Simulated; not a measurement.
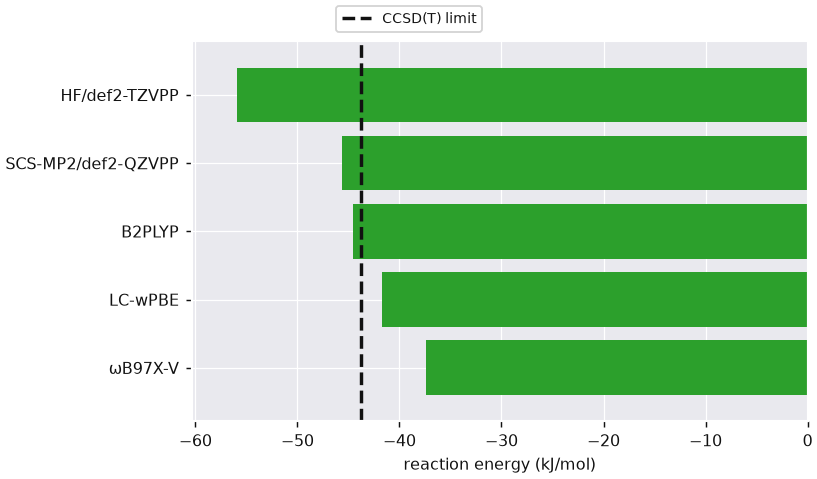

Electronic reaction energy of C₂H₅F₂NO (NC(F)OCF) + H₂ ([H][H]) → C₂H₄F₂O (FCOCF) + NH₃ (N) (SMILES in brackets) at several levels (functionals in def2-TZVPP unless a basis is named), isolated molecules at PBE0-D4 triple-zeta geometries, minima by their frequencies, no zero-point or thermal terms. The line is frozen-core CCSD(T) at the basis limit (MP2 extrapolated from triple and quadruple zeta, plus CCSD(T) less MP2 in a smaller set). B2PLYP holds a correlation term that converges slowly with the basis, so part of the distance to the limit is basis error. No dispersion term is added to B2PLYP and LC-wPBE. The distance of SCS-MP2/def2-QZVPP to the limit includes basis error.

**What range do the values span, the line included?**

From −55.9 kJ/mol (HF/def2-TZVPP) to −37.4 kJ/mol (ωB97X-V).

**What do zero-point energy and temperature add?**

Zero-point change 19.5 kJ/mol; at 298.15 K and 1 bar the CCSD(T) limit plus thermal terms gives an enthalpy of reaction of −25.9 and a free energy of −35.6 kJ/mol (harmonic PBE0-D4 modes, ideal gas).

Known limits of this run: one conformer of each flexible molecule.
